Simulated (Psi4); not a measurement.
## BH2O: geometry relaxation (part 1 of 4)

The run: geometry relaxation of BH2O, multiplicity 2. Method and program: B3LYP/pcseg-1, UKS (Psi4 1.11).

The geometry comes from this level: PBE0-D4/def2-TZVP.

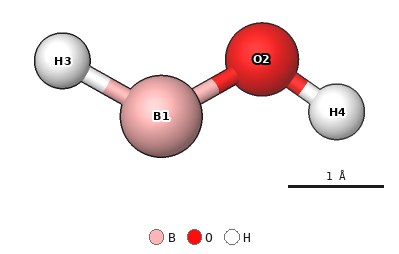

Fig. 1: The structure as given in the input (ball-and-stick view, seen at a tilt; atoms are numbered from 1 in the order of the input). Bond lengths as drawn: B–H 1.20 Å, B–O 1.33 Å and H–O 0.96 Å.

Results in brief:

| quantity | value |
| --- | --- |
| outcome | converged |
| total energy | −101.220915 hartree |
| basis functions | 38 |
| ⟨S²⟩ | 0.751 |
| dipole moment | 1.54 D |
| hardware | 1 thread of Intel Xeon @ 2.90GHz (Ice Lake), 192 GiB of memory available, shared host |
| wall time | 38 s |
| peak memory | 0.5 GiB |

Input (calc.dat):
```
memory 1.6 GB

molecule system {
  0 2
  B     -0.01152733    -0.91746203     0.73378065
  O      0.22620022     1.02895587    -0.84773114
  H     -2.01104654    -1.95095325     1.02101903
  H      1.90125345     1.72569790    -0.94542998
  units au
  symmetry c1
}

set {
  basis                pcseg-1
  reference            uks
  puream               true
  scf_type             pk
  dft_radial_points    99
  dft_spherical_points 590
  g_convergence        gau_tight
  geom_maxiter         50
  maxiter              150
}

opt('b3lyp')
```

Launch command:
```bash
psi4 -n 1 calc.dat calc.out
```

Output:
```
Psi4 1.11 release

gradient() will perform analytic gradient computation.

   => Loading Basis Set <=

    Name: PCSEG-1
    Role: ORBITAL
    Keyword: BASIS

         ---------------------------------------------------------
                                   SCF
                              UKS Reference
                        1 Threads,   1525 MiB Core
         ---------------------------------------------------------

  ==> Geometry <==

    Molecular point group: c1
    Full point group: C1

    Geometry (in Bohr), charge = 0, multiplicity = 2:

       Center              X                  Y                   Z               Mass
    ------------   -----------------  -----------------  -----------------  -----------------
         B           -0.128016241917    -1.128711206988     0.920025158214    11.009305360000
         O            0.109711308083     0.817706693012    -0.661486631786    15.994914619570
         H           -2.127535451917    -2.162202426988     1.207263538214     1.007825032230
         H            1.784764538083     1.514448723012    -0.759185471786     1.007825032230

  Running in c1 symmetry.

  Rotational constants: A =     11.74720  B =      1.13303  C =      1.03336 [cm^-1]
  Rotational constants: A = 352172.12623  B =  33967.32487  C =  30979.33925 [MHz]
  Nuclear repulsion =   25.941696505943401

  Charge       = 0
  Multiplicity = 2
  Electrons    = 15
  Nalpha       = 8
  Nbeta        = 7

  ==> Algorithm <==

  SCF Algorithm Type is PK.
  DIIS enabled.
  MOM disabled.
  Fractional occupation disabled.
  Guess Type is SAD.
  Energy threshold   = 1.00e-08
  Density threshold  = 1.00e-08
  Integral threshold = 1.00e-12

  ==> Primary Basis <==

  Basis Set: PCSEG-1
    Blend: PCSEG-1
    Number of shells: 18
    Number of basis functions: 38
    Number of Cartesian functions: 40
    Spherical Harmonics?: true
    Max angular momentum: 2

  ==> DFT Potential <==

   => LibXC <=

    Version 7.1.2

   => Composite Functional: B3LYP <=

    B3LYP Hyb-GGA Exchange-Correlation Functional

    Deriv               =              1
    GGA                 =           TRUE
    Meta                =          FALSE

    Exchange Hybrid     =           TRUE
    MP2 Hybrid          =          FALSE

   => Exchange Functionals <=

    0.0800   Slater exchange
    0.7200         Becke 88

   => Exact (HF) Exchange <=

    0.2000               HF

   => Correlation Functionals <=

    0.1900   Vosko, Wilk & Nusair (VWN5_RPA)
    0.8100   Lee, Yang & Parr

   => LibXC Density Thresholds  <==

    XC_HYB_GGA_XC_B3LYP:  1.00E-15

   => Molecular Quadrature <=

    Radial Scheme          =       TREUTLER
    Pruning Scheme         =           NONE
    Nuclear Scheme         =       TREUTLER

    Blocking Scheme        =         OCTREE
    BS radius alpha        =              1
    Pruning alpha          =              1
    Radial Points          =             99
    Spherical Points       =            590
    Total Points           =         225312
    Total Blocks           =           1680
    Max Points             =            256
    Max Functions          =             38
    Weights Tolerance      =       1.00E-15

  ==> Integral Setup <==

  Using in-core PK algorithm.
   Calculation information:
      Number of atoms:                   4
      Number of AO shells:              18
      Number of primitives:             36
      Number of atomic orbitals:        40
      Number of basis functions:        38

      Integral cutoff                 1.00e-12
      Number of threads:                 1

  Performing in-core PK
  Using 549822 doubles for integral storage.
  We computed 14704 shell quartets total.
  Whereas there are 14706 unique shell quartets.

  ==> DiskJK: Disk-Based J/K Matrices <==

    J tasked:                  Yes
    K tasked:                  Yes
    wK tasked:                  No
    Memory [MiB]:              913
    Schwarz Cutoff:          1E-12

  Cached 100.0% of DFT collocation blocks in 0.226 [GiB].

  Minimum eigenvalue in the overlap matrix is 2.0072596498E-02.
  Reciprocal condition number of the overlap matrix is 5.0531050167E-03.
    Using symmetric orthogonalization.

  ==> Pre-Iterations <==

  SCF Guess: Superposition of Atomic Densities via on-the-fly atomic UHF (no occupation information).

   -------------------------
    Irrep   Nso     Nmo
   -------------------------
     A         38      38
   -------------------------
    Total      38      38
   -------------------------

  ==> Iterations <==

                        Total Energy        Delta E     RMS |[F,P]|

   @UKS iter SAD:  -100.70712114318989   -1.00707e+02   0.00000e+00
   @UKS iter   1:  -101.06548453831249   -3.58363e-01   1.64694e-02 ADIIS/DIIS
   @UKS iter   2:  -100.76753712096166    2.97947e-01   2.81918e-02 ADIIS/DIIS
   @UKS iter   3:  -101.21625559719806   -4.48718e-01   2.19210e-03 ADIIS/DIIS
   @UKS iter   4:  -101.22058897401548   -4.33338e-03   4.81199e-04 ADIIS/DIIS
   @UKS iter   5:  -101.22078232187410   -1.93348e-04   5.71261e-05 DIIS
   @UKS iter   6:  -101.22078511280398   -2.79093e-06   7.18958e-06 DIIS
   @UKS iter   7:  -101.22078520528777   -9.24838e-08   2.39092e-06 DIIS
   @UKS iter   8:  -101.22078521515039   -9.86262e-09   7.50543e-07 DIIS
   @UKS iter   9:  -101.22078521607307   -9.22682e-10   1.48784e-07 DIIS
   @UKS iter  10:  -101.22078521610783   -3.47598e-11   3.03591e-08 DIIS
   @UKS iter  11:  -101.22078521610949   -1.66267e-12   6.55390e-09 DIIS
  Energy and wave function converged.

  ==> Post-Iterations <==

   Electrons on quadrature grid:
      Nalpha   =    7.9999999809 ; deviation = -1.914e-08
      Nbeta    =    6.9999999818 ; deviation = -1.823e-08
      Ntotal   =   14.9999999626 ; deviation = -3.738e-08

   @Spin Contamination Metric:   1.281148832E-03
   @S^2 Expected:                7.500000000E-01
   @S^2 Observed:                7.512811488E-01
   @S   Expected:                5.000000000E-01
   @S   Observed:                5.000000000E-01

    Orbital Energies [Eh]
    ---------------------

    Alpha Occupied:

       1A    -19.171676     2A     -6.794582     3A     -1.065999
       4A     -0.599467     5A     -0.445536     6A     -0.417523
       7A     -0.395214     8A     -0.193986

    Alpha Virtual:

       9A     -0.025162    10A      0.030366    11A      0.141464
      12A      0.149689    13A      0.241685    14A      0.276776
      15A      0.331252    16A      0.525702    17A      0.543538
      18A      0.646117    19A      0.835169    20A      0.835835
      21A      0.959502    22A      1.328012    23A      1.380877
      24A      1.402131    25A      1.527792    26A      1.627680
      27A      1.707732    28A      1.792464    29A      1.938079
      30A      2.133631    31A      2.221615    32A      2.403806
      33A      2.566002    34A      2.716233    35A      2.724642
      36A      3.065271    37A      3.177012    38A      3.478819

    Beta Occupied:

       1A    -19.169678     2A     -6.783896     3A     -1.060792
       4A     -0.593768     5A     -0.424944     6A     -0.398060
       7A     -0.393660

    Beta Virtual:

       8A     -0.052202     9A     -0.006570    10A      0.032559
      11A      0.147073    12A      0.164546    13A      0.258121
      14A      0.287859    15A      0.372763    16A      0.538375
      17A      0.561003    18A      0.662596    19A      0.836329
      20A      0.843292    21A      0.971783    22A      1.348611
      23A      1.400910    24A      1.438489    25A      1.562621
      26A      1.642012    27A      1.720324    28A      1.809041
      29A      1.956628    30A      2.150618    31A      2.244272
      32A      2.412030    33A      2.574684    34A      2.727256
      35A      2.727540    36A      3.076960    37A      3.195451
      38A      3.483981

    Final Occupation by Irrep:
              A
    DOCC [     7 ]
    SOCC [     1 ]
    NA   [     8 ]
    NB   [     7 ]

  @UKS Final Energy:  -101.22078521610949

   => Energetics <=

    Nuclear Repulsion Energy =             25.9416965059434013
    One-Electron Energy =                -188.6400493385827417
    Two-Electron Energy =                  72.2895554402096536
    DFT Exchange-Correlation Energy =     -10.8119878236798126
    Empirical Dispersion Energy =           0.0000000000000000
    VV10 Nonlocal Energy =                  0.0000000000000000
    Total Energy =                       -101.2207852161094905

  UHF NO Occupations:
  HONO-2 :    6  A 1.9997802
  HONO-1 :    7  A 1.9996456
  HONO-0 :    8  A 1.0000000
  LUNO+0 :    9  A 0.0003544
  LUNO+1 :   10  A 0.0002198
  LUNO+2 :   11  A 0.0000440
  LUNO+3 :   12  A 0.0000194

Computation Completed

Properties will be evaluated at   0.000000,   0.000000,   0.000000 [a0]

Properties computed using the SCF density matrix

 Multipole Moments:

 ------------------------------------------------------------------------------------
     Multipole            Electronic (a.u.)      Nuclear  (a.u.)        Total (a.u.)
 ------------------------------------------------------------------------------------

 L = 1.  Multiply by 2.5417464519 to convert [e a0] to [Debye]
 Dipole X            :          0.5890561           -0.1051617            0.4838944
 Dipole Y            :          0.0908975            0.2503438            0.3412413
 Dipole Z            :          0.0966873           -0.2436892           -0.1470019
 Magnitude           :                                                    0.6100893

 ------------------------------------------------------------------------------------

	total time  =          8 seconds =       0.13 minutes

         ------------------------------------------------------------
                                   SCF GRAD
         ------------------------------------------------------------

  ==> Geometry <==

    Molecular point group: c1
    Full point group: C1

    Geometry (in Bohr), charge = 0, multiplicity = 2:

       Center              X                  Y                   Z               Mass
    ------------   -----------------  -----------------  -----------------  -----------------
         B           -0.128016241917    -1.128711206988     0.920025158214    11.009305360000
         O            0.109711308083     0.817706693012    -0.661486631786    15.994914619570
         H           -2.127535451917    -2.162202426988     1.207263538214     1.007825032230
         H            1.784764538083     1.514448723012    -0.759185471786     1.007825032230

  Nuclear repulsion =   25.941696505943401

  ==> Basis Set <==

  Basis Set: PCSEG-1
    Blend: PCSEG-1
    Number of shells: 18
    Number of basis functions: 38
    Number of Cartesian functions: 40
    Spherical Harmonics?: true
    Max angular momentum: 2

  ==> DirectJKGrad: Integral-Direct SCF Gradients <==

    Gradient:                    1
    J tasked:                  Yes
    K tasked:                  Yes
    wK tasked:                  No
    Integrals threads:           1
    Schwarz Cutoff:          1E-12

   => Molecular Quadrature <=

    Radial Scheme          =       TREUTLER
    Pruning Scheme         =           NONE
    Nuclear Scheme         =       TREUTLER

    Blocking Scheme        =         OCTREE
    BS radius alpha        =              1
    Pruning alpha          =              1
    Radial Points          =             99
    Spherical Points       =            590
    Total Points           =         225312
    Total Blocks           =           1680
    Max Points             =            256
    Max Functions          =             38
    Weights Tolerance      =       1.00E-15

  -Total Gradient:
     Atom            X                  Y                   Z
    ------   -----------------  -----------------  -----------------
       1       -0.001821269703     0.004557690565    -0.004398758609
       2        0.007006092072    -0.002412293615     0.004116602318
       3        0.002174952298     0.000864323636    -0.000097174724
       4       -0.007359495964    -0.003013164396     0.000382336049

	total time  =          2 seconds =       0.03 minutes

    			-----------------------------------------

    			 OPTKING 3.0: for geometry optimizations

    			        with contributions from

    			-----------------------------------------

	                            ===> Fragment 1 <==

	 Z (Atomic Numbers)          Masses                          Geom
	       5.000000            11.009305         -0.12801624 -1.12871121  0.92002516
	       8.000000            15.994915          0.10971131  0.81770669 -0.66148663
	       1.000000             1.007825         -2.12753545 -2.16220243  1.20726354
	       1.000000             1.007825          1.78476454  1.51444872 -0.75918547

	 - Coordinate -           - BOHR/RAD -       - ANG/DEG -
	 R(1,2)           =         2.519174           1.333089
	 R(1,3)           =         2.269072           1.200741
	 R(2,4)           =         1.816810           0.961414
	 B(1,2,4)         =         2.001015         114.649721
	 B(2,1,3)         =         2.111270         120.966841
	 D(3,1,2,4)       =        -3.141362        -179.986794

	        --- Internal Coordinate Step in ANG or DEG, aJ/ANG or AJ/DEG ---
	-------------------------------------------------------------------------------
	           Coordinate      Previous         Force          Change          New
	           ----------      --------        ------          ------        ------
	               R(1,2)       1.33309        0.05806        0.00634       1.33943
	               R(1,3)       1.20074        0.01914        0.00499       1.20573
	               R(2,4)       0.96141        0.06559        0.00763       0.96905
	             B(1,2,4)     114.64972       -0.00001       -0.04222     114.60750
	             B(2,1,3)     120.96684       -0.00005       -0.24635     120.72050
	           D(3,1,2,4)    -179.98679       -0.00000       -0.01761    -180.00440
	-------------------------------------------------------------------------------

	                                 ==> Convergence Check <==

	Measures of convergence in internal coordinates in au.

	Criteria marked as inactive (o), active & met (*), and active & unmet ( ).

	----------------------------------------------------------------------------------------------~
	   Step    Total Energy     Delta E     Max Force     RMS Force      Max Disp      RMS Disp   ~
	----------------------------------------------------------------------------------------------~
	  Convergence Criteria              o    1.50e-05 *    1.00e-05 *    6.00e-05 *    4.00e-05 *~
	----------------------------------------------------------------------------------------------~
	     1    -101.22078522   -1.01e+02 o    7.96e-03      4.45e-03      1.44e-02      8.75e-03    ~
	----------------------------------------------------------------------------------------------

Next Geometry in Ang
	Fragment 1 (Ang)

	    B  -0.0670911947  -0.6005100542   0.4896832766
	    O   0.0569063503   0.4342228220  -0.3517608417
	    H  -1.1308555993  -1.1477347613   0.6404776381
	    H   0.9499673338   0.8066689940  -0.4044746755

    Structure for next step:
    Molecular point group: c1
    Full point group: C1

    Geometry (in Bohr), charge = 0, multiplicity = 2:

    B           -0.126085982575    -1.134175950888     0.925202024566
    O            0.108235417665     0.821185798215    -0.664896908890
    H           -2.136309369146    -2.168280776260     1.210162069034
    H            1.795876089950     1.525007059857    -0.764511617805

gradient() will perform analytic gradient computation.

  ==> Geometry <==

    Molecular point group: c1
    Full point group: C1

    Geometry (in Bohr), charge = 0, multiplicity = 2:

       Center              X                  Y                   Z               Mass
    ------------   -----------------  -----------------  -----------------  -----------------
         B           -0.126085982575    -1.134175950888     0.925202024566    11.009305360000
         O            0.108235417665     0.821185798215    -0.664896908890    15.994914619570
         H           -2.136309369146    -2.168280776260     1.210162069034     1.007825032230
         H            1.795876089950     1.525007059857    -0.764511617805     1.007825032230

  Running in c1 symmetry.

  Rotational constants: A =     11.56771  B =      1.12316  C =      1.02376 [cm^-1]
  Rotational constants: A = 346791.30274  B =  33671.55042  C =  30691.56619 [MHz]
  Nuclear repulsion =   25.807854384644902

  Charge       = 0
  Multiplicity = 2
  Electrons    = 15
  Nalpha       = 8
  Nbeta        = 7

  ==> Algorithm <==

  SCF Algorithm Type is PK.
  DIIS enabled.
  MOM disabled.
  Fractional occupation disabled.
  Guess Type is READ.
  Energy threshold   = 1.00e-08
  Density threshold  = 1.00e-08
  Integral threshold = 1.00e-12

   => Molecular Quadrature <=

    Radial Scheme          =       TREUTLER
    Pruning Scheme         =           NONE
    Nuclear Scheme         =       TREUTLER

    Blocking Scheme        =         OCTREE
    BS radius alpha        =              1
    Pruning alpha          =              1
    Radial Points          =             99
    Spherical Points       =            590
    Total Points           =         225332
    Total Blocks           =           1683
    Max Points             =            256
    Max Functions          =             38
    Weights Tolerance      =       1.00E-15

   => Loading Basis Set <=

    Name: PCSEG-1
    Role: ORBITAL
    Keyword: BASIS

  Reading orbitals from file scr/calc.system.2747456.180.npy, no projection.

  ==> DiskJK: Disk-Based J/K Matrices <==
```
